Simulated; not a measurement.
# Run report: C$_{2}$H$_{3}$ClSi (charge −1), geometry relaxation

- system: C$_{2}$H$_{3}$ClSi, charge −1, multiplicity 2
- method: PBE0/def2-SVP, UKS

The geometry comes from this level: PBE0-D4/def2-TZVP. Figures and captions count atoms from 1; the log counts them from 0 in places.

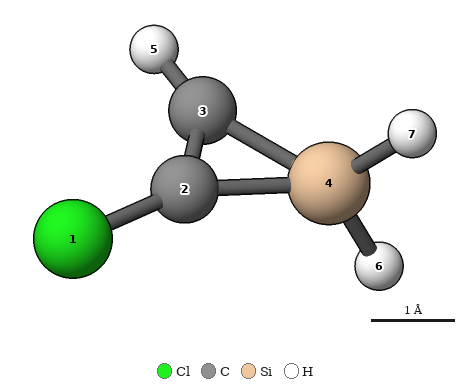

Fig. 1: The input geometry (ball-and-stick view, seen at a tilt; atoms are numbered from 1 in the order of the input). Bond lengths as drawn: C–C 1.33 Å, C–Cl 1.70 Å, C–H 1.08 Å, C–Si 1.80 to 1.82 Å and H–Si 1.48 Å.

**The input**
```yaml
crystal:
  periodic: [false, false, false]
  atoms:
    - symbol: Cl
      position_ang: [-1.169200, -2.293300, 0.411500]
    - symbol: C
      position_ang: [-0.358000, -0.819900, 0.163200]
    - symbol: C
      position_ang: [0.836800, -0.330000, 0.466700]
    - symbol: Si
      position_ang: [-0.185900, 0.871600, -0.438900]
    - symbol: H
      position_ang: [1.727500, -0.673800, 0.975600]
    - symbol: H
      position_ang: [-0.837800, 2.011300, 0.248800]
    - symbol: H
      position_ang: [0.047800, 1.166200, -1.872600]
basis:
  gaussian:
    orbitals: def2-SVP
total_charge: -1
magnetization:
  spin_polarized: true
  initial_magnetization: 1
hamiltonian:
  xc: {name: PBE0}
relax: {}
```

Hardware: 1 thread of Arm Neoverse V2, 24 GiB of memory available, shared host.

Launch command:
```bash
dft run run.yaml --threads 1 --pin off --max-ram 3480MiB --events-out events.jsonl --progress --plain --runs-dir runs
```

**Log**
```
The last accepted step is kept in runs//last_step.txt (removed where the run ends without a failure and the disk answers)
Functional definition: PBE0
  name "PBE0"
  parameter a = 0.25
  parameter kappa = 0.804
  parameter beta = 0.06672455060314922
  exchange = (1 - a)*pbe_x(kappa = kappa, mu = beta*pi^2/3) + a*exact_x
  correlation = pbe_c(beta = beta)
839 factors; integrals over basis functions are off by at most 3.8e-4 eV
mean field evaluation 1: about -22496.6728 eV, gradient 2.9e1 eV
mean field evaluation 2: about -22485.1000 eV, gradient 5.0e1 eV
mean field evaluation 4: about -22501.0791 eV, gradient 2.7e0 eV
mean field evaluation 8: about -22501.1404 eV, gradient 1.6e-1 eV
mean field evaluation 16: about -22501.1406 eV, gradient 7.5e-4 eV
mean field evaluation 32: about -22501.2285 eV, gradient 5.8e-3 eV
mean field -22501.22852456 eV, -826.9048963971 hartree, gradient 3.1e-6 eV, S^2 0.760597; 3 other end points of the search recorded, 0 dependent functions left out
the calculation of the forces begins
reference -22501.22854920 eV, -826.9048973025 hartree; 24, 23 occupied and 55, 56 virtual orbitals, 839 factors
relax step   1: F+E_penalty+E_count = -22501.22852456 eV  Δ(F+E_penalty+E_count) = +0.000e0 eV  max|allowed force component| = 2.807e0 eV/Å  Δτ_max = 0.0000 Å  (200 SCF iters, accepted)
these checks for a lower state are left out or cut short: starts, cluster_reference, orbital_swaps, neighbouring_geometries, increment
839 factors; integrals over basis functions are off by at most 4.3e-4 eV
mean field evaluation 64: about -22501.7300 eV, gradient 5.7e-1 eV
mean field -22501.77803575 eV, -826.9250905607 hartree, gradient 2.0e-5 eV, S^2 0.765391; 1 other end points of the search recorded, 0 dependent functions left out
the calculation of the forces begins
reference -22501.77805995 eV, -826.9250914501 hartree; 24, 23 occupied and 55, 56 virtual orbitals, 839 factors
relax step   2: F+E_penalty+E_count = -22501.77803575 eV  Δ(F+E_penalty+E_count) = -5.495e-1 eV  max|allowed force component| = 1.868e0 eV/Å  Δτ_max = 0.1489 Å  (54 SCF iters, accepted)
these checks for a lower state are left out or cut short: starts, cluster_reference, orbital_swaps, neighbouring_geometries, increment
839 factors; integrals over basis functions are off by at most 4.8e-4 eV
mean field -22502.17005118 eV, -826.9394968621 hartree, gradient 1.9e-5 eV, S^2 0.763966; 0 other end points of the search recorded, 0 dependent functions left out
the calculation of the forces begins
reference -22502.17007502 eV, -826.9394977382 hartree; 24, 23 occupied and 55, 56 virtual orbitals, 839 factors
relax step   3: F+E_penalty+E_count = -22502.17005118 eV  Δ(F+E_penalty+E_count) = -3.920e-1 eV  max|allowed force component| = 1.052e0 eV/Å  Δτ_max = 0.1948 Å  (39 SCF iters, accepted)
these checks for a lower state are left out or cut short: starts, cluster_reference, orbital_swaps, neighbouring_geometries, increment
839 factors; integrals over basis functions are off by at most 5.1e-4 eV
mean field -22502.39937103 eV, -826.9479242111 hartree, gradient 5.2e-5 eV, S^2 0.761690; 0 other end points of the search recorded, 0 dependent functions left out
the calculation of the forces begins
reference -22502.39939503 eV, -826.9479250931 hartree; 24, 23 occupied and 55, 56 virtual orbitals, 839 factors
relax step   4: F+E_penalty+E_count = -22502.39937103 eV  Δ(F+E_penalty+E_count) = -2.293e-1 eV  max|allowed force component| = 9.463e-1 eV/Å  Δτ_max = 0.1948 Å  (38 SCF iters, accepted)
these checks for a lower state are left out or cut short: starts, cluster_reference, orbital_swaps, neighbouring_geometries, increment
839 factors; integrals over basis functions are off by at most 4.8e-4 eV
mean field -22502.49312291 eV, -826.9513695292 hartree, gradient 3.2e-5 eV, S^2 0.761300; 0 other end points of the search recorded, 0 dependent functions left out
the calculation of the forces begins
reference -22502.49314648 eV, -826.9513703955 hartree; 24, 23 occupied and 55, 56 virtual orbitals, 839 factors
relax step   5: F+E_penalty+E_count = -22502.49312291 eV  Δ(F+E_penalty+E_count) = -9.375e-2 eV  max|allowed force component| = 4.295e-1 eV/Å  Δτ_max = 0.1375 Å  (39 SCF iters, accepted)
these checks for a lower state are left out or cut short: starts, cluster_reference, orbital_swaps, neighbouring_geometries, increment
839 factors; integrals over basis functions are off by at most 4.6e-4 eV
mean field evaluation 96: about -22502.4484 eV, gradient 2.5e0 eV
mean field -22502.51204744 eV, -826.9520649929 hartree, gradient 1.6e-5 eV, S^2 0.760833; 0 other end points of the search recorded, 0 dependent functions left out
the calculation of the forces begins
reference -22502.51207087 eV, -826.9520658538 hartree; 24, 23 occupied and 55, 56 virtual orbitals, 839 factors
relax step   6: F+E_penalty+E_count = -22502.51204744 eV  Δ(F+E_penalty+E_count) = -1.892e-2 eV  max|allowed force component| = 6.788e-1 eV/Å  Δτ_max = 0.0805 Å  (38 SCF iters, accepted)
these checks for a lower state are left out or cut short: starts, cluster_reference, orbital_swaps, neighbouring_geometries, increment
839 factors; integrals over basis functions are off by at most 4.7e-4 eV
mean field -22502.52103135 eV, -826.9523951455 hartree, gradient 9.8e-6 eV, S^2 0.760270; 0 other end points of the search recorded, 0 dependent functions left out
the calculation of the forces begins
reference -22502.52105482 eV, -826.9523960081 hartree; 24, 23 occupied and 55, 56 virtual orbitals, 839 factors
relax step   7: F+E_penalty+E_count = -22502.52103135 eV  Δ(F+E_penalty+E_count) = -8.984e-3 eV  max|allowed force component| = 1.416e-1 eV/Å  Δτ_max = 0.0513 Å  (39 SCF iters, accepted)
these checks for a lower state are left out or cut short: starts, cluster_reference, orbital_swaps, neighbouring_geometries, increment
839 factors; integrals over basis functions are off by at most 4.8e-4 eV
mean field -22502.52291242 eV, -826.9524642734 hartree, gradient 1.4e-5 eV, S^2 0.759611; 0 other end points of the search recorded, 0 dependent functions left out
the calculation of the forces begins
reference -22502.52293608 eV, -826.9524651431 hartree; 24, 23 occupied and 55, 56 virtual orbitals, 839 factors
relax step   8: F+E_penalty+E_count = -22502.52291242 eV  Δ(F+E_penalty+E_count) = -1.881e-3 eV  max|allowed force component| = 2.464e-1 eV/Å  Δτ_max = 0.0673 Å  (37 SCF iters, accepted)
these checks for a lower state are left out or cut short: starts, cluster_reference, orbital_swaps, neighbouring_geometries, increment
839 factors; integrals over basis functions are off by at most 4.7e-4 eV
mean field -22502.52569145 eV, -826.9525664009 hartree, gradient 2.2e-5 eV, S^2 0.759064; 0 other end points of the search recorded, 0 dependent functions left out
the calculation of the forces begins
reference -22502.52571510 eV, -826.9525672700 hartree; 24, 23 occupied and 55, 56 virtual orbitals, 839 factors
relax step   9: F+E_penalty+E_count = -22502.52569145 eV  Δ(F+E_penalty+E_count) = -2.779e-3 eV  max|allowed force component| = 1.093e-1 eV/Å  Δτ_max = 0.0319 Å  (39 SCF iters, accepted)
these checks for a lower state are left out or cut short: starts, cluster_reference, orbital_swaps, neighbouring_geometries, increment
839 factors; integrals over basis functions are off by at most 4.7e-4 eV
mean field evaluation 128: about -22502.5276 eV, gradient 2.8e-4 eV
mean field -22502.52755876 eV, -826.9526350233 hartree, gradient 2.6e-5 eV, S^2 0.759551; 0 other end points of the search recorded, 0 dependent functions left out
the calculation of the forces begins
reference -22502.52758242 eV, -826.9526358930 hartree; 24, 23 occupied and 55, 56 virtual orbitals, 839 factors
relax step  10: F+E_penalty+E_count = -22502.52755876 eV  Δ(F+E_penalty+E_count) = -1.867e-3 eV  max|allowed force component| = 1.998e-2 eV/Å  Δτ_max = 0.0181 Å  (38 SCF iters, accepted)
these checks for a lower state are left out or cut short: starts, cluster_reference, orbital_swaps, neighbouring_geometries, increment
839 factors; integrals over basis functions are off by at most 4.7e-4 eV
mean field -22502.52760350 eV, -826.9526366677 hartree, gradient 2.6e-5 eV, S^2 0.759527; 0 other end points of the search recorded, 0 dependent functions left out
the calculation of the forces begins
reference -22502.52762717 eV, -826.9526375373 hartree; 24, 23 occupied and 55, 56 virtual orbitals, 839 factors
relax step  11: F+E_penalty+E_count = -22502.52760350 eV  Δ(F+E_penalty+E_count) = -4.475e-5 eV  max|allowed force component| = 7.917e-3 eV/Å  Δτ_max = 0.0025 Å  (30 SCF iters, accepted)
```

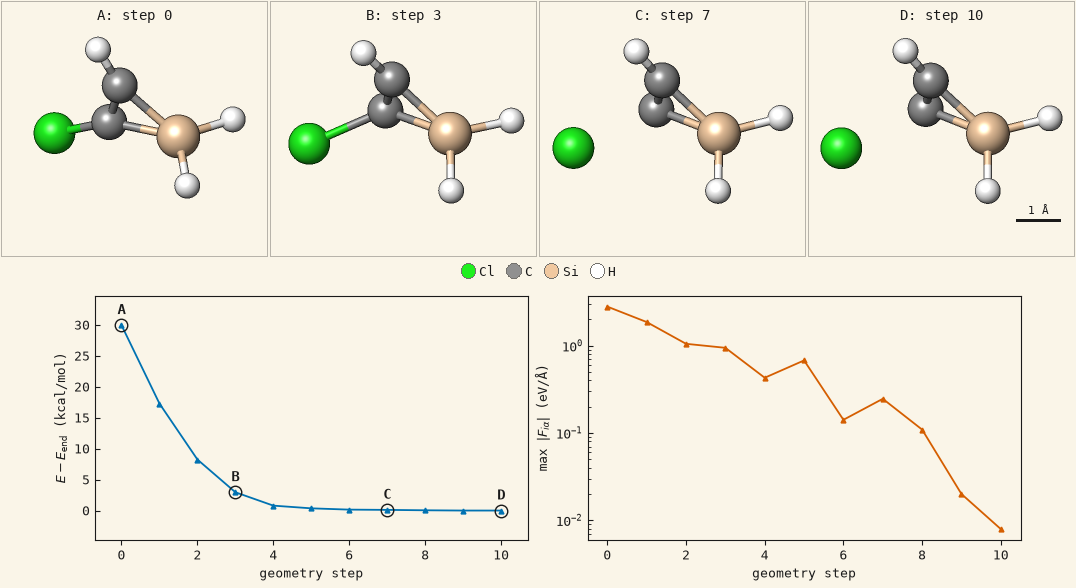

Fig. 2: Frames of the relaxation (ball-and-stick view, seen at a tilt) above the curves, on which the letters mark them (the first geometry is step 0 here and step 1 in the log).

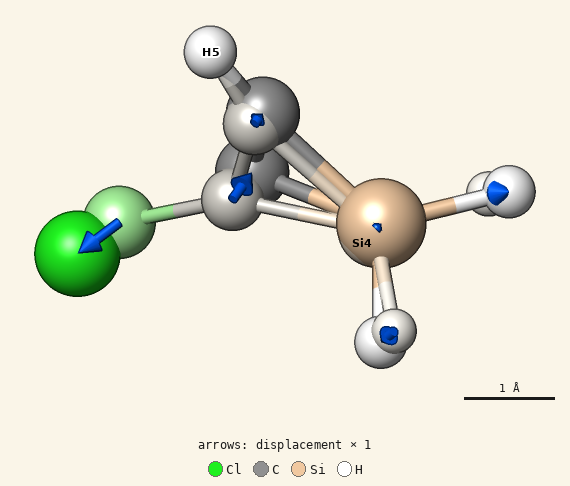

Fig. 3: Start (faint) and end (solid) with the displacements as blue arrows, at true length (ball-and-stick view, seen at a tilt). The two geometries are laid on each other by the best rigid fit. The energy falls by 30.0 kcal/mol in 10 geometry steps. The largest force component goes from 2.8 to 0.0079 eV/Å. The atom that moves furthest after the best rigid fit is Cl1 (0.61 Å). Largest moves by element: Cl 0.61 Å, C 0.47 Å, H 0.44 Å, Si 0.09 Å. Among the contacts that change: Cl1–C2 1.700 → 2.260 Å, C2–Si4 1.804 → 1.868 Å, Si4–H6 1.482 → 1.505 Å, Si4–H7 1.482 → 1.502 Å. Bonds break: Cl1–C2 (1.70 → 2.26 Å). Among the angles that change: Si4–C3–H5 155.1° → 149.7°, H6–Si4–H7 111.4° → 107.6°, C2–C3–Si4 67.9° → 70.7°. (Atoms are counted from 1 in the order of the input.)

```
839 factors; integrals over basis functions are off by at most 4.7e-4 eV
mean field -22502.52760350 eV, -826.9526366677 hartree, gradient 2.6e-5 eV, S^2 0.759527; 1 other end points of the search recorded, 0 dependent functions left out
the calculation of the forces begins
reference -22502.52762717 eV, -826.9526375373 hartree; 24, 23 occupied and 55, 56 virtual orbitals, 839 factors
Total energy: -22502.52762717 eV, -826.9526375373 hartree
Atom 0 at    -1.068485    -2.755124    -0.006939 Å, force    -0.000408    -0.002680     0.001298 eV/Å
Atom 1 at    -0.500485    -0.642260     0.559066 Å, force     0.007260     0.003376    -0.001281 eV/Å
Atom 2 at     0.782656    -0.242431     0.618594 Å, force    -0.007917    -0.002761    -0.000522 eV/Å
Atom 3 at    -0.169319     0.937295    -0.381245 Å, force     0.000087     0.002989    -0.001778 eV/Å
Atom 4 at     1.748239    -0.644367     0.940288 Å, force    -0.000231     0.000613    -0.000476 eV/Å
Atom 5 at    -0.570056     2.303454     0.107713 Å, force     0.000685    -0.002128    -0.000311 eV/Å
Atom 6 at    -0.161351     0.975533    -1.883178 Å, force     0.000524     0.000591     0.003071 eV/Å
Dipole moment:     0.318825     0.429421    -0.064149 e Å
```

**Trajectory as extended XYZ (Å, eV, eV/Å), 11 frames, from step=1 to step=11**
```
7
Properties=species:S:1:pos:R:3:forces:R:3 step=1 energy=-22501.22852
Cl   -1.1692   -2.2933    0.4115   -0.9216  -2.8066   0.1937
C    -0.3580   -0.8199    0.1632   -0.5892   0.8106   0.5713
C     0.8368   -0.3300    0.4667    1.0935  -0.2617   0.7110
Si   -0.1859    0.8716   -0.4389   -0.0205   2.3080  -1.4557
H     1.7275   -0.6738    0.9756    0.6434  -0.4249   0.1770
H    -0.8378    2.0113    0.2488   -0.2040   0.2879   0.1210
H     0.0478    1.1662   -1.8726   -0.0016   0.0867  -0.3182
7
Properties=species:S:1:pos:R:3:forces:R:3 step=2 energy=-22501.77804
Cl   -1.1221   -2.3966    0.3466   -0.3712  -1.8680  -0.3568
C    -0.4227   -0.7756    0.2897   -1.0431   1.0619   0.7904
C     0.8186   -0.3194    0.5262    1.2471   0.1361   0.4946
Si   -0.1790    0.9152   -0.4313    0.5140   0.4101  -0.4920
H     1.7643   -0.7410    0.9191   -0.2188   0.1204  -0.3111
H    -0.8484    2.0999    0.1960   -0.0041   0.1366  -0.0357
H     0.0505    1.1496   -1.8920   -0.1239   0.0029  -0.0893
7
Properties=species:S:1:pos:R:3:forces:R:3 step=3 energy=-22502.17005
Cl   -1.0720   -2.4989    0.2402   -0.1576  -0.8740  -0.3875
C    -0.5072   -0.7139    0.4541    0.6908   1.0522   0.3963
C     0.8035   -0.3001    0.5896    0.0130  -0.1008  -0.0488
Si   -0.1530    0.9441   -0.4265    0.4553  -0.5947   0.4142
H     1.7918   -0.7818    0.8642   -1.0278   0.5749  -0.3367
H    -0.8310    2.1666    0.1491    0.2334   0.0434  -0.1463
H     0.0291    1.1162   -1.9163   -0.2073  -0.1010   0.1088
7
Properties=species:S:1:pos:R:3:forces:R:3 step=4 energy=-22502.39937
Cl   -1.0136   -2.5938    0.0803   -0.0656  -0.3869  -0.1941
C    -0.5310   -0.6957    0.5453    0.6698   0.9463  -0.0682
C     0.7700   -0.2702    0.6553   -0.0220  -0.1494  -0.2280
Si   -0.1430    0.9436   -0.3975    0.0906  -0.4762   0.4469
H     1.7628   -0.7432    0.8768   -0.7743   0.4081  -0.1132
H    -0.6819    2.2754    0.1096    0.2016  -0.2255  -0.1151
H    -0.1022    1.0160   -1.9156   -0.1002  -0.1165   0.2718
7
Properties=species:S:1:pos:R:3:forces:R:3 step=5 energy=-22502.49312
Cl   -0.9870   -2.7027    0.0006   -0.0629   0.0109  -0.0150
C    -0.5370   -0.5961    0.5673    0.4295  -0.0528   0.0212
C     0.7591   -0.2275    0.6658   -0.0656  -0.2767  -0.1502
Si   -0.1276    0.9643   -0.3934   -0.0900  -0.0720   0.2384
H     1.7177   -0.7297    0.8816   -0.2605   0.2438   0.0667
H    -0.6019    2.2952    0.1278    0.0841   0.0427  -0.1877
H    -0.1622    0.9285   -1.8953   -0.0346   0.1041   0.0266
7
Properties=species:S:1:pos:R:3:forces:R:3 step=6 energy=-22502.51205
Cl   -1.0137   -2.7097   -0.0259   -0.0247  -0.0873  -0.0200
C    -0.4944   -0.6378    0.5531   -0.6788  -0.0061  -0.0135
C     0.7751   -0.2414    0.6503    0.4770   0.1281  -0.0398
Si   -0.1408    0.9473   -0.3809   -0.0413  -0.0956  -0.0130
H     1.7192   -0.6942    0.9538    0.1996   0.0430   0.0215
H    -0.5575    2.3116    0.0844   -0.0104   0.0478   0.0830
H    -0.2266    0.9562   -1.8805    0.0786  -0.0298  -0.0182
7
Properties=species:S:1:pos:R:3:forces:R:3 step=7 energy=-22502.52103
Cl   -1.0352   -2.7509   -0.0477    0.0024   0.0661   0.0446
C    -0.5058   -0.6285    0.5777   -0.0133   0.0954  -0.1251
C     0.7764   -0.2318    0.6463   -0.0222  -0.0777  -0.0237
Si   -0.1500    0.9460   -0.3801   -0.1416  -0.1167   0.0299
H     1.7327   -0.6637    0.9473    0.1158   0.0077   0.0221
H    -0.5437    2.3177    0.0948   -0.0044   0.0086  -0.0011
H    -0.2132    0.9433   -1.8840    0.0633   0.0166   0.0534
7
Properties=species:S:1:pos:R:3:forces:R:3 step=8 energy=-22502.52291
Cl   -1.0664   -2.7271   -0.0006    0.0019  -0.0598  -0.0350
C    -0.5049   -0.6494    0.5509    0.2464   0.1606   0.0894
C     0.7804   -0.2362    0.6270   -0.2263  -0.1381  -0.0877
Si   -0.1690    0.9371   -0.3826    0.0202  -0.0482   0.0054
H     1.7500   -0.6467    0.9252   -0.0138   0.0134   0.0408
H    -0.5807    2.2940    0.1223   -0.0003   0.0173  -0.0697
H    -0.1482    0.9603   -1.8879   -0.0281   0.0548   0.0568
7
Properties=species:S:1:pos:R:3:forces:R:3 step=9 energy=-22502.52569
Cl   -1.0755   -2.7574   -0.0043   -0.0118  -0.0008   0.0082
C    -0.4994   -0.6430    0.5668   -0.0064  -0.0701  -0.0368
C     0.7870   -0.2516    0.6065   -0.0354   0.1093   0.0558
Si   -0.1738    0.9306   -0.3786   -0.0010   0.0902  -0.0677
H     1.7517   -0.6378    0.9440    0.0448  -0.0497  -0.0072
H    -0.5750    2.3024    0.1009    0.0159  -0.0363   0.0352
H    -0.1537    0.9890   -1.8810   -0.0061  -0.0426   0.0125
7
Properties=species:S:1:pos:R:3:forces:R:3 step=10 energy=-22502.52756
Cl   -1.0686   -2.7532   -0.0083    0.0017  -0.0033  -0.0001
C    -0.5000   -0.6424    0.5592    0.0028   0.0034   0.0095
C     0.7829   -0.2414    0.6209   -0.0051  -0.0168  -0.0097
Si   -0.1685    0.9368   -0.3806   -0.0069   0.0200  -0.0148
H     1.7486   -0.6453    0.9394    0.0029   0.0029   0.0063
H    -0.5708    2.3033    0.1066    0.0020  -0.0046   0.0015
H    -0.1624    0.9744   -1.8829    0.0025  -0.0016   0.0072
7
Properties=species:S:1:pos:R:3:forces:R:3 step=11 energy=-22502.52760
Cl   -1.0685   -2.7551   -0.0069   -0.0004  -0.0027   0.0013
C    -0.5005   -0.6423    0.5591    0.0073   0.0034  -0.0013
C     0.7827   -0.2424    0.6186   -0.0079  -0.0028  -0.0005
Si   -0.1693    0.9373   -0.3812    0.0001   0.0030  -0.0018
H     1.7482   -0.6444    0.9403   -0.0002   0.0006  -0.0005
H    -0.5701    2.3035    0.1077    0.0007  -0.0021  -0.0003
H    -0.1614    0.9755   -1.8832    0.0005   0.0006   0.0031
```

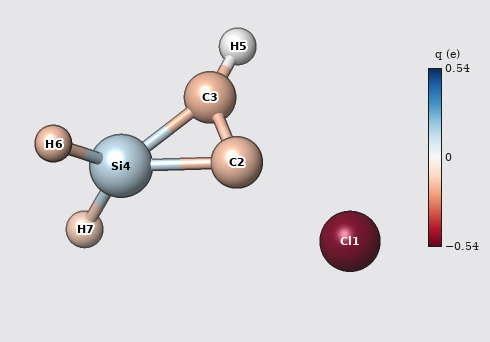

Fig. 4: Mulliken charges, as the colour of each atom (ball-and-stick view, seen on its broad side; atoms are numbered from 1 in the order of the input). By element: Cl −0.51, C −0.18 to −0.16, Si +0.14 and H −0.15 to −0.01 e.

**Key numbers**

| quantity | value |
| --- | --- |
| outcome | converged |
| total energy | −826.952638 hartree |
| basis functions | 79 |
| largest force | 0.008 eV/Å |
| ⟨S²⟩ | 0.760 |
| SCF solution under orbital rotations | stable |
| wall time | 72 s |
| peak memory | 0.22 GiB |
